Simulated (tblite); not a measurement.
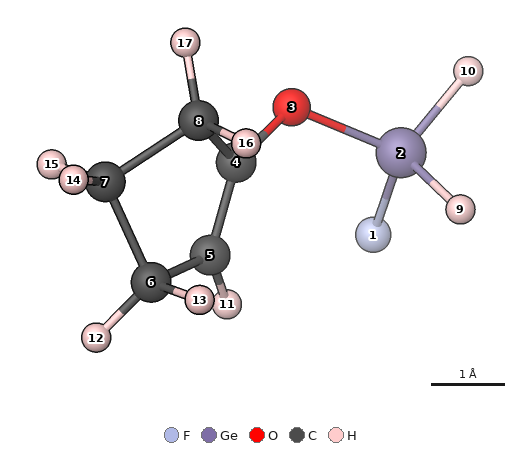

**Figure 1.** The structure as given in the input (ball-and-stick view, seen at a tilt; atoms are numbered from 1 in the order of the input). Sticks mark near contacts.

**Geometry relaxation of C₅H₉FGeO (part 1 of 4)**

System: C₅H₉FGeO, SMILES [F][GeH2][O]C1=CCCC1.
Method: GFN2-xTB geometry optimisation, gas phase (tblite 0.8.0).

It belongs to a series of runs on one base structure; here: C replaced by Ge.

## Output
```
step      E/eV     max force
  0    -709.06207    1.084
  1    -709.15396    0.812
  2    -709.28491    0.634
  3    -709.32201    0.445
  4    -709.36101    0.404
  5    -709.38960    0.393
  6    -709.41963    0.406
  7    -709.44253    0.361
  8    -709.46390    0.345
  9    -709.48102    0.305
 10    -709.49619    0.286
 11    -709.50931    0.336
 12    -709.52297    0.288
 13    -709.53771    0.293
 14    -709.55040    0.229
 15    -709.56019    0.257
 16    -709.56992    0.259
 17    -709.58061    0.258
 18    -709.59224    0.312
 19    -709.60456    0.304
 20    -709.61506    0.228
 21    -709.62196    0.171
 22    -709.62683    0.172
 23    -709.63180    0.236
 24    -709.63757    0.255
 25    -709.64321    0.205
 26    -709.64779    0.153
 27    -709.65129    0.162
 28    -709.65415    0.159
 29    -709.65670    0.130
 30    -709.65894    0.107
 31    -709.66091    0.111
 32    -709.66231    0.117
 33    -709.66326    0.080
 34    -709.66387    0.062
 35    -709.66423    0.059
 36    -709.66453    0.051
 37    -709.66482    0.052
 38    -709.66509    0.037
 39    -709.66534    0.043
 40    -709.66556    0.042
 41    -709.66575    0.039
 42    -709.66594    0.032
 43    -709.66610    0.029
 44    -709.66623    0.026
 45    -709.66634    0.029
 46    -709.66643    0.029
 47    -709.66653    0.021
 48    -709.66664    0.026
 49    -709.66678    0.032
 50    -709.66694    0.033
 51    -709.66712    0.035
 52    -709.66731    0.027
 53    -709.66748    0.025
 54    -709.66765    0.039
 55    -709.66788    0.051
 56    -709.66820    0.052
 57    -709.66867    0.051
 58    -709.66928    0.060
 59    -709.67006    0.062
 60    -709.67099    0.078
 61    -709.67204    0.089
 62    -709.67322    0.085
 63    -709.67450    0.069
 64    -709.67541    0.091
 65    -709.67603    0.064
 66    -709.67661    0.050
 67    -709.67708    0.046
 68    -709.67747    0.051
 69    -709.67801    0.046
 70    -709.67836    0.045
 71    -709.67854    0.030
 72    -709.67864    0.026
 73    -709.67875    0.025
 74    -709.67889    0.024
 75    -709.67898    0.020
 76    -709.67904    0.016
 77    -709.67908    0.016
 78    -709.67912    0.012
 79    -709.67916    0.014
 80    -709.67918    0.013
 81    -709.67921    0.013
 82    -709.67924    0.013
 83    -709.67927    0.011
 84    -709.67930    0.012
 85    -709.67933    0.012
 86    -709.67937    0.012
 87    -709.67942    0.018
 88    -709.67947    0.020
 89    -709.67953    0.020
 90    -709.67963    0.024
 91    -709.67977    0.026
 92    -709.67991    0.024
 93    -709.68001    0.016
 94    -709.68006    0.017
 95    -709.68010    0.015
 96    -709.68015    0.014
 97    -709.68019    0.016
 98    -709.68022    0.014
 99    -709.68025    0.015
100    -709.68028    0.014
101    -709.68030    0.009
```

## Trajectory as extended XYZ (Å, eV, eV/Å), 47 of the 102 frames kept, from step=0 to step=101
```
17
Properties=species:S:1:pos:R:3:forces:R:3 step=0 energy=-709.06207
F     3.1807   -0.9242   -1.5697   -0.0280   0.1740   0.1980
Ge    2.9815   -0.0494   -0.0613    0.2890   0.0550   0.7610
O     1.5129    0.9408   -0.1410   -0.2900  -0.5970   0.1390
C     0.2470    0.3851    0.0163    0.7640  -0.0630   0.2130
C    -0.2645   -0.7208   -0.5047    0.5690  -0.7590  -0.3490
C    -1.6779   -0.9185   -0.0189    0.1470   0.4340  -0.5100
C    -2.0421    0.5642    0.1637   -0.1440  -0.2530   0.1600
C    -0.7811    0.9979    0.9259   -0.3560   0.3100  -0.1750
H     2.8716   -1.1011    1.0586   -0.1950   0.0290  -0.4400
H     4.2577    0.7829    0.2248   -0.5940  -0.0160  -0.4920
H     0.2481   -1.3773   -1.2046   -0.1640   0.0880   0.2670
H    -2.3049   -1.4045   -0.7703    0.0470  -0.2410   0.4130
H    -1.6924   -1.4025    0.9898   -0.1220   0.0010  -0.9240
H    -2.9491    0.6535    0.7567   -0.1520   0.3730  -0.1570
H    -2.1159    1.0623   -0.8389   -0.0840  -0.3230   1.0310
H    -0.8131    0.4491    1.9031    0.3110   0.8070  -0.5040
H    -0.6656    2.0747    1.0089    0.0010  -0.0200   0.3680
17
Properties=species:S:1:pos:R:3:forces:R:3 step=2 energy=-709.28491
F     3.1790   -0.9118   -1.5546    0.0000   0.2350   0.3730
Ge    2.9970   -0.0471   -0.0179   -0.2250  -0.0700  -0.0670
O     1.5072    0.9085   -0.1317    0.5860  -0.1090   0.1950
C     0.2711    0.3612    0.0237   -0.3220   0.3490   0.4200
C    -0.2337   -0.7380   -0.5052   -0.4810  -0.2150   0.1030
C    -1.6654   -0.8979   -0.0487    0.1370  -0.3150  -0.0160
C    -2.0483    0.5509    0.1762    0.0330   0.0780   0.3760
C    -0.7954    1.0123    0.9099    0.4710  -0.0840  -0.3440
H     2.8590   -1.1014    1.0325   -0.1620  -0.2790  -0.0360
H     4.2218    0.7840    0.1936   -0.1300   0.2790  -0.3110
H     0.2457   -1.3824   -1.1981    0.3010  -0.4350  -0.2440
H    -2.3037   -1.4201   -0.7480   -0.0640  -0.1560  -0.1680
H    -1.6994   -1.4030    0.9326    0.0240  -0.1460  -0.3430
H    -2.9598    0.6757    0.7483   -0.1660   0.0790   0.0760
H    -2.1222    1.0457   -0.7808   -0.1790   0.2770  -0.2140
H    -0.7938    0.4982    1.8756    0.1940   0.2860   0.1770
H    -0.6661    2.0772    1.0311   -0.0180   0.2260   0.0220
17
Properties=species:S:1:pos:R:3:forces:R:3 step=4 energy=-709.36101
F     3.1785   -0.8952   -1.5302    0.0160   0.1030   0.1620
Ge    2.9925   -0.0504   -0.0036   -0.0480  -0.1120  -0.0340
O     1.5283    0.8895   -0.1167   -0.0810  -0.0380   0.2320
C     0.2695    0.3586    0.0373    0.1310  -0.1730  -0.2960
C    -0.2338   -0.7498   -0.5021    0.1300   0.1330  -0.0800
C    -1.6604   -0.9034   -0.0627   -0.2010  -0.0130  -0.0070
C    -2.0490    0.5494    0.1929    0.0240   0.1020  -0.1940
C    -0.7811    1.0201    0.8951    0.0340   0.0830   0.2610
H     2.8455   -1.1170    1.0210   -0.1030  -0.3140   0.0630
H     4.2010    0.7997    0.1650   -0.0700   0.2790  -0.2150
H     0.2573   -1.4027   -1.2029    0.0740  -0.0770   0.1440
H    -2.3061   -1.4334   -0.7484   -0.0630  -0.0380  -0.3110
H    -1.7008   -1.4137    0.8969    0.0440  -0.3560   0.1850
H    -2.9718    0.6880    0.7503    0.0480  -0.0510   0.1510
H    -2.1341    1.0523   -0.7664   -0.1400   0.1830  -0.1130
H    -0.7755    0.5325    1.8739    0.1820   0.1380   0.2460
H    -0.6671    2.0877    1.0392    0.0250   0.1490  -0.1950
17
Properties=species:S:1:pos:R:3:forces:R:3 step=7 energy=-709.44253
F     3.1807   -0.8675   -1.4897    0.0430  -0.1720  -0.2860
Ge    2.9897   -0.0674    0.0224    0.1720   0.0030   0.2900
O     1.5409    0.8647   -0.0707   -0.2340   0.0750   0.0730
C     0.2767    0.3467    0.0316   -0.0880   0.0910   0.0810
C    -0.2287   -0.7576   -0.5112   -0.0880  -0.0050  -0.0660
C    -1.6716   -0.9116   -0.0806    0.0470   0.0610   0.0050
C    -2.0482    0.5565    0.1973    0.0030  -0.1030  -0.0210
C    -0.7642    1.0355    0.8970   -0.2200  -0.0540  -0.0320
H     2.8176   -1.1743    1.0123    0.0470  -0.1230   0.0080
H     4.1614    0.8524    0.1027   -0.1340   0.0940  -0.0300
H     0.2793   -1.4355   -1.1876   -0.0710   0.1140   0.2570
H    -2.3124   -1.4479   -0.7846    0.1200   0.2770  -0.0730
H    -1.6985   -1.4666    0.8670   -0.0360  -0.0180  -0.0660
H    -2.9723    0.6952    0.7690    0.2830  -0.1320   0.0590
H    -2.1644    1.0812   -0.7577    0.0270  -0.0390   0.1370
H    -0.7295    0.5929    1.9009    0.0570   0.0460  -0.0030
H    -0.6635    2.1153    1.0204    0.0710  -0.1150  -0.3350
17
Properties=species:S:1:pos:R:3:forces:R:3 step=9 energy=-709.48102
F     3.1853   -0.8655   -1.4885    0.0190  -0.0850  -0.0650
Ge    2.9983   -0.0771    0.0528   -0.1120   0.0170  -0.0520
O     1.5318    0.8587   -0.0400    0.1300  -0.0300   0.0290
C     0.2714    0.3444    0.0317   -0.1550   0.1080   0.2400
C    -0.2330   -0.7559   -0.5178   -0.1240   0.0560   0.1620
C    -1.6756   -0.9129   -0.0883    0.1220  -0.0290  -0.0310
C    -2.0466    0.5537    0.1968    0.0200  -0.1220   0.1920
C    -0.7695    1.0392    0.8977    0.0560  -0.0520  -0.1580
H     2.8072   -1.2155    1.0104    0.1180  -0.0200  -0.0150
H     4.1323    0.8889    0.0688   -0.0860   0.0340   0.0730
H     0.2869   -1.4454   -1.1608    0.0140  -0.0090   0.0540
H    -2.3074   -1.4334   -0.8125    0.0770   0.2560  -0.0100
H    -1.6997   -1.4971    0.8500   -0.0840   0.1660  -0.2330
H    -2.9516    0.6870    0.7857    0.0100  -0.1190   0.1290
H    -2.1785    1.0948   -0.7466    0.0690  -0.1090   0.1200
H    -0.7019    0.6262    1.9169   -0.0800   0.0540  -0.1720
H    -0.6563    2.1219    0.9821    0.0070  -0.1160  -0.2620
17
Properties=species:S:1:pos:R:3:forces:R:3 step=11 energy=-709.50931
F     3.1899   -0.8707   -1.4927   -0.0120   0.0110   0.1390
Ge    2.9988   -0.0837    0.0717   -0.1530  -0.0450  -0.2960
O     1.5286    0.8515   -0.0149    0.1560  -0.0660   0.0340
C     0.2635    0.3461    0.0435    0.1350  -0.0680   0.0200
C    -0.2378   -0.7508   -0.5136    0.1300   0.0050   0.1300
C    -1.6725   -0.9121   -0.0970   -0.0180   0.0290  -0.0360
C    -2.0450    0.5436    0.2066   -0.0250   0.0360   0.1350
C    -0.7729    1.0406    0.8912    0.1400   0.0610  -0.0150
H     2.8088   -1.2466    1.0074    0.1510   0.0580  -0.0370
H     4.1035    0.9174    0.0497   -0.0720  -0.0270   0.1250
H     0.2917   -1.4503   -1.1339    0.0620  -0.0390  -0.0270
H    -2.2989   -1.4043   -0.8350   -0.0570   0.0960  -0.1370
H    -1.7071   -1.5096    0.8237   -0.0920   0.0310  -0.0520
H    -2.9355    0.6717    0.8082   -0.1780  -0.1140   0.1900
H    -2.1838    1.0953   -0.7271    0.0060  -0.0940   0.0370
H    -0.6876    0.6548    1.9164   -0.1250   0.0420  -0.0630
H    -0.6506    2.1191    0.9343   -0.0470   0.0840  -0.1470
17
Properties=species:S:1:pos:R:3:forces:R:3 step=13 energy=-709.53771
F     3.1939   -0.8765   -1.4881   -0.0330  -0.0100   0.0580
Ge    2.9904   -0.0944    0.0713    0.1200  -0.0800  -0.1620
O     1.5359    0.8388    0.0142   -0.0160   0.0100   0.0010
C     0.2669    0.3440    0.0593    0.2250  -0.1360  -0.1300
C    -0.2328   -0.7491   -0.5004    0.1910  -0.1420  -0.0200
C    -1.6700   -0.9079   -0.1097   -0.1060   0.0580  -0.0140
C    -2.0459    0.5354    0.2283   -0.0490   0.1190  -0.0370
C    -0.7678    1.0474    0.8820   -0.0100   0.1480   0.1040
H     2.8235   -1.2739    0.9999    0.1600   0.1360  -0.0750
H     4.0652    0.9444    0.0397   -0.0710  -0.1160   0.1480
H     0.3014   -1.4580   -1.1065    0.0740  -0.0300  -0.0380
H    -2.2937   -1.3646   -0.8697   -0.0690   0.0110  -0.1650
H    -1.7231   -1.5210    0.7902   -0.1000  -0.1660   0.1160
H    -2.9308    0.6460    0.8468   -0.0650  -0.0880   0.0940
H    -2.1900    1.0877   -0.7014   -0.1390  -0.0020  -0.0100
H    -0.6819    0.6903    1.9111   -0.0620   0.0790   0.1370
H    -0.6481    2.1234    0.8715   -0.0500   0.2100  -0.0060
17
Properties=species:S:1:pos:R:3:forces:R:3 step=15 energy=-709.56019
F     3.1951   -0.8832   -1.4821   -0.0250  -0.0850  -0.1570
Ge    2.9901   -0.1079    0.0599    0.2000  -0.0100   0.0920
O     1.5449    0.8292    0.0379   -0.0520   0.0090  -0.0510
C     0.2783    0.3368    0.0690   -0.0670  -0.0060   0.0010
C    -0.2215   -0.7564   -0.4878   -0.0280  -0.1150  -0.0220
C    -1.6723   -0.9035   -0.1204   -0.0110  -0.0440   0.0270
C    -2.0490    0.5347    0.2469    0.0070   0.0020  -0.0830
C    -0.7618    1.0611    0.8776   -0.0790   0.0580   0.0170
H     2.8479   -1.2873    0.9887    0.1450   0.1180  -0.0600
H     4.0295    0.9591    0.0427    0.0390  -0.1020   0.1280
H     0.3158   -1.4683   -1.0878    0.0570  -0.0450  -0.0290
H    -2.2926   -1.3284   -0.9084    0.0420   0.0260  -0.0100
H    -1.7443   -1.5393    0.7663   -0.1080  -0.1390  -0.0110
H    -2.9304    0.6181    0.8852    0.1290  -0.0250  -0.0620
H    -2.2050    1.0818   -0.6815   -0.2400   0.0930  -0.0060
H    -0.6822    0.7261    1.9145    0.0150   0.1800   0.1190
H    -0.6494    2.1394    0.8179   -0.0230   0.0830   0.1070
17
Properties=species:S:1:pos:R:3:forces:R:3 step=18 energy=-709.59224
F     3.1921   -0.9033   -1.4974   -0.0050  -0.0030  -0.0790
Ge    3.0096   -0.1229    0.0499   -0.1720   0.0910  -0.0720
O     1.5514    0.8146    0.0548    0.0250  -0.1360  -0.0460
C     0.2816    0.3261    0.0808   -0.1540   0.0770   0.1060
C    -0.2111   -0.7764   -0.4710   -0.1320   0.1170   0.0900
C    -1.6754   -0.9058   -0.1294    0.0670  -0.0730  -0.0250
C    -2.0510    0.5330    0.2572    0.0290  -0.0910   0.0010
C    -0.7631    1.0841    0.8736    0.0330  -0.0850  -0.1010
H     2.9028   -1.2843    0.9699    0.0940  -0.1380   0.1190
H     4.0032    0.9608    0.0712    0.2920   0.1000   0.0460
H     0.3394   -1.4853   -1.0711   -0.0630   0.0380   0.0960
H    -2.2849   -1.2835   -0.9529    0.0880  -0.0290   0.0810
H    -1.7873   -1.5773    0.7348   -0.0600   0.0440  -0.1890
H    -2.9144    0.5820    0.9210    0.0720   0.0340  -0.0400
H    -2.2596    1.0871   -0.6588   -0.1290   0.0380   0.0570
H    -0.6842    0.7959    1.9309    0.0240   0.1790  -0.1230
H    -0.6560    2.1673    0.7750   -0.0090  -0.1650   0.0800
17
Properties=species:S:1:pos:R:3:forces:R:3 step=20 energy=-709.61506
F     3.1900   -0.9210   -1.5173   -0.0090   0.1170   0.0850
Ge    3.0170   -0.1304    0.0429   -0.0730   0.0270  -0.1450
O     1.5539    0.7900    0.0714   -0.0020  -0.0400   0.0000
C     0.2760    0.3207    0.0987    0.0660  -0.0180  -0.0120
C    -0.2094   -0.7854   -0.4514   -0.0290   0.0780   0.0430
C    -1.6742   -0.9099   -0.1424   -0.0820   0.0500  -0.0540
C    -2.0516    0.5232    0.2665   -0.0560   0.0290   0.0360
C    -0.7657    1.0993    0.8630    0.0400  -0.0220  -0.0130
H     2.9570   -1.2989    0.9613    0.0740  -0.1270   0.1000
H     3.9955    0.9749    0.0934    0.2260   0.0210  -0.0170
H     0.3541   -1.4961   -1.0411   -0.0980   0.0730   0.1410
H    -2.2700   -1.2430   -0.9897    0.0300  -0.1240  -0.0500
H    -1.8300   -1.6104    0.6878    0.0020   0.0430  -0.0980
H    -2.8916    0.5513    0.9534   -0.0710   0.0170   0.0870
H    -2.3171    1.0932   -0.6276    0.0030  -0.0500   0.0610
H    -0.6799    0.8762    1.9349   -0.0020   0.0230  -0.1270
H    -0.6609    2.1784    0.7347   -0.0190  -0.0980  -0.0370
17
Properties=species:S:1:pos:R:3:forces:R:3 step=22 energy=-709.62683
F     3.1893   -0.9259   -1.5238   -0.0120   0.1260   0.0480
Ge    3.0193   -0.1369    0.0347    0.1520  -0.0260   0.0570
O     1.5569    0.7704    0.0900    0.0080   0.0650   0.0200
C     0.2766    0.3159    0.1137    0.0440  -0.0120  -0.0400
C    -0.2100   -0.7874   -0.4343   -0.0480  -0.0170  -0.0220
C    -1.6777   -0.9077   -0.1572   -0.1160   0.0600  -0.0230
C    -2.0561    0.5166    0.2808   -0.0770   0.0490   0.0380
C    -0.7652    1.1094    0.8526   -0.0340   0.0220   0.0170
H     2.9977   -1.3214    0.9580    0.0640   0.0320  -0.0190
H     3.9917    0.9903    0.1014    0.1010  -0.1300  -0.0500
H     0.3603   -1.5016   -1.0072   -0.0440  -0.0150   0.0680
H    -2.2573   -1.2153   -1.0244    0.0170  -0.1080  -0.0930
H    -1.8600   -1.6317    0.6432    0.0140   0.0020  -0.0100
H    -2.8799    0.5273    0.9883   -0.0510   0.0120   0.0880
H    -2.3539    1.0921   -0.5971   -0.0050  -0.0130   0.0130
H    -0.6748    0.9364    1.9292    0.0050  -0.0650  -0.0060
H    -0.6641    2.1814    0.6906   -0.0180   0.0160  -0.0880
17
Properties=species:S:1:pos:R:3:forces:R:3 step=24 energy=-709.63757
F     3.1873   -0.9185   -1.5260   -0.0010   0.0870  -0.0420
Ge    3.0328   -0.1439    0.0319    0.1230   0.0090   0.2230
O     1.5622    0.7559    0.1085    0.0400   0.0250   0.0360
C     0.2786    0.3109    0.1253   -0.0700   0.0410  -0.0060
C    -0.2162   -0.7891   -0.4187   -0.0340  -0.0200  -0.0400
C    -1.6901   -0.9019   -0.1734    0.0050  -0.0250   0.0100
C    -2.0669    0.5139    0.2977   -0.0390  -0.0150  -0.0040
C    -0.7669    1.1201    0.8428   -0.0640   0.0160  -0.0140
H     3.0428   -1.3401    0.9541    0.0480   0.1190  -0.0810
H     4.0010    0.9933    0.1049    0.0470  -0.1780  -0.0630
H     0.3620   -1.5090   -0.9697   -0.0060  -0.1210  -0.0240
H    -2.2432   -1.2000   -1.0641    0.0080   0.0130  -0.0280
H    -1.8877   -1.6510    0.5985   -0.0100   0.0040   0.0410
H    -2.8732    0.5068    1.0282    0.0170   0.0170   0.0300
H    -2.3910    1.0911   -0.5671   -0.0510   0.0520  -0.0040
H    -0.6694    0.9889    1.9224    0.0060  -0.0920   0.0570
H    -0.6692    2.1848    0.6432   -0.0200   0.0680  -0.0910
17
Properties=species:S:1:pos:R:3:forces:R:3 step=26 energy=-709.64779
F     3.1844   -0.9008   -1.5298    0.0140   0.0770  -0.0160
Ge    3.0520   -0.1458    0.0406   -0.1020   0.0440   0.1050
O     1.5676    0.7479    0.1194    0.0020  -0.0640   0.0680
C     0.2765    0.3097    0.1299   -0.0480   0.0270   0.0020
C    -0.2252   -0.7899   -0.4103    0.0630  -0.0040  -0.0220
C    -1.7029   -0.8983   -0.1843    0.1050  -0.0620   0.0090
C    -2.0799    0.5131    0.3071    0.0230  -0.0490  -0.0400
C    -0.7731    1.1278    0.8357   -0.0150   0.0130  -0.0410
H     3.0838   -1.3426    0.9497    0.0280   0.0410  -0.0230
H     4.0296    0.9752    0.1062    0.0640  -0.0750  -0.0540
H     0.3573   -1.5202   -0.9430   -0.0170  -0.1210  -0.0470
H    -2.2315   -1.1983   -1.0922   -0.0210   0.1280   0.0540
H    -1.9080   -1.6620    0.5712   -0.0290   0.0190   0.0620
H    -2.8699    0.4971    1.0571    0.0450   0.0010  -0.0270
H    -2.4241    1.0942   -0.5475   -0.0600   0.0530   0.0190
H    -0.6672    1.0161    1.9183   -0.0170  -0.0640   0.0000
H    -0.6765    2.1888    0.6104   -0.0340   0.0360  -0.0480
17
Properties=species:S:1:pos:R:3:forces:R:3 step=29 energy=-709.65670
F     3.1836   -0.8735   -1.5307   -0.0020   0.0690   0.0520
Ge    3.0527   -0.1377    0.0553   -0.0460   0.0040  -0.1220
O     1.5677    0.7443    0.1269   -0.0500   0.0390   0.0790
C     0.2724    0.3121    0.1257    0.0480  -0.0730  -0.0280
C    -0.2244   -0.7911   -0.4132    0.0200  -0.0510   0.0160
C    -1.7012   -0.9007   -0.1844   -0.0100   0.0660   0.0300
C    -2.0855    0.5114    0.3029    0.0600   0.0280  -0.0070
C    -0.7795    1.1299    0.8297    0.0330  -0.0380  -0.0370
H     3.1042   -1.3316    0.9493   -0.0030  -0.0920   0.0710
H     4.0684    0.9437    0.1004    0.0330   0.0360  -0.0200
H     0.3462   -1.5374   -0.9409    0.0030  -0.0080   0.0030
H    -2.2306   -1.1951   -1.0912   -0.0480   0.0610   0.0100
H    -1.9139   -1.6566    0.5773    0.0120   0.0030   0.0170
H    -2.8676    0.4993    1.0604    0.0160  -0.0450  -0.0210
H    -2.4408    1.1008   -0.5427   -0.0230  -0.0200  -0.0010
H    -0.6726    1.0024    1.9127   -0.0210   0.0320  -0.0640
H    -0.6861    2.1916    0.6012   -0.0230  -0.0120   0.0230
17
Properties=species:S:1:pos:R:3:forces:R:3 step=31 energy=-709.66091
F     3.1838   -0.8604   -1.5296   -0.0190   0.0320  -0.0220
Ge    3.0517   -0.1395    0.0565    0.1010  -0.0420   0.0180
O     1.5671    0.7347    0.1502    0.0030   0.0720   0.0450
C     0.2736    0.3062    0.1314   -0.0030  -0.0260   0.0070
C    -0.2214   -0.7978   -0.4057   -0.0560  -0.0610   0.0170
C    -1.7014   -0.8983   -0.1914   -0.0600   0.0250   0.0140
C    -2.0864    0.5086    0.3096   -0.0010   0.0400   0.0020
C    -0.7793    1.1363    0.8195    0.0120  -0.0150  -0.0170
H     3.1289   -1.3459    0.9481   -0.0210   0.0160  -0.0050
H     4.0728    0.9442    0.0946   -0.0310  -0.0090  -0.0040
H     0.3480   -1.5520   -0.9232    0.0170  -0.0040   0.0040
H    -2.2273   -1.1693   -1.1087   -0.0140   0.0260   0.0310
H    -1.9301   -1.6661    0.5563    0.0310   0.0440  -0.0300
H    -2.8575    0.4835    1.0794    0.0460  -0.0430  -0.0260
H    -2.4661    1.1019   -0.5229   -0.0030  -0.0370  -0.0080
H    -0.6711    1.0309    1.9044   -0.0080   0.0370  -0.0560
H    -0.6922    2.1952    0.5700    0.0060  -0.0550   0.0310
```

The GFN2-xTB geometry optimisation behind this (17 atoms in its input) needed 1.2 s of wall time on one thread of Arm Neoverse N1, with a peak memory of 0.18 GiB. The host was shared with other jobs.
